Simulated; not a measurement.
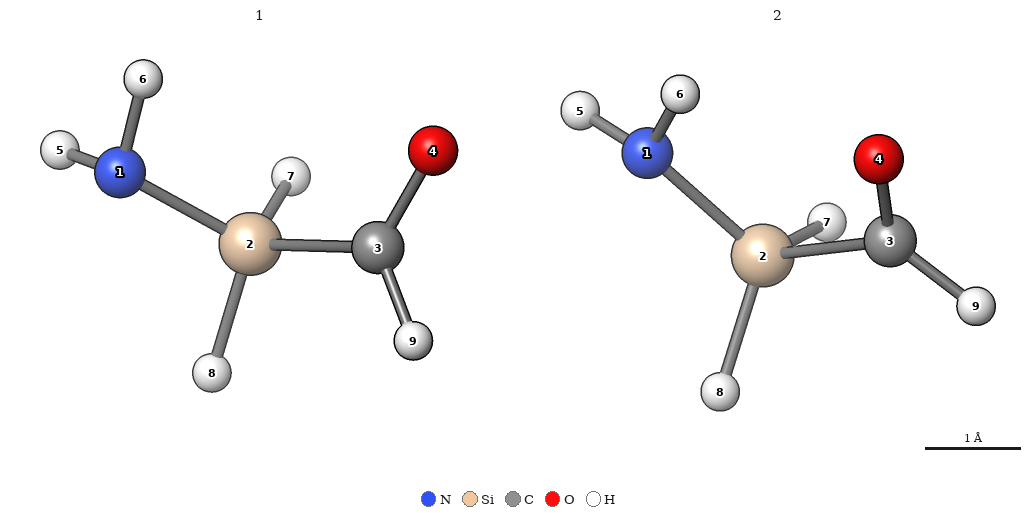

Two geometries of CH₅NOSi, drawn at one scale. One is the start of a relaxation, the other its converged end. Style: ball-and-stick. Shown at a tilt.

Theory: RKS PBE-D4/def2-SVP. (no spin polarisation; force threshold 0.015 eV/Å; at most 40 steps)

Which of the two is the end point?

Answer. Structure 2 is the relaxed one. The run was meant to prepare an end point of a later path (torsion) calculation, from a guessed geometry; whether the relaxed structure still is that end point isn't judged here. Over 17 accepted moves (20 points after the start) the energy falls by 14.9 kcal/mol. Largest force component: 4.2 eV/Å at the start, 0.0067 eV/Å at the end. The line search rejected the trial steps at points 8, 11, 19 of the run, counted from 0. O4 moves most after the best rigid fit: 0.90 Å. Largest moves by element: O 0.90 Å, H 0.73 Å, N 0.25 Å, Si 0.23 Å, C 0.11 Å. Some distances before and after: Si2–C3 1.857 → 1.946 Å, N1–Si2 1.647 → 1.729 Å, N1–H6 1.074 → 1.027 Å, N1–H5 1.058 → 1.020 Å. Among the angles between lasting bonds that change: Si2–N1–H5 111.1° → 124.4°, N1–Si2–C3 113.3° → 100.8°, H5–N1–H6 100.9° → 112.5°. Among other motions, groups turn about Si2–C3 by about 60°.

Run time: the PBE-D4/def2-SVP relaxation behind this (9 atoms in its input) took 56 s of wall time on one thread of Intel Xeon Platinum 8259CL (Skylake/Cascade Lake), with a peak memory of 0.16 GiB. Command: `dft run input.yaml --threads 1 --pin off --max-ram 2048MiB --backend cpu --events-out ev --progress --plain --runs-dir out`. The host was shared with other jobs. The program was a development build.
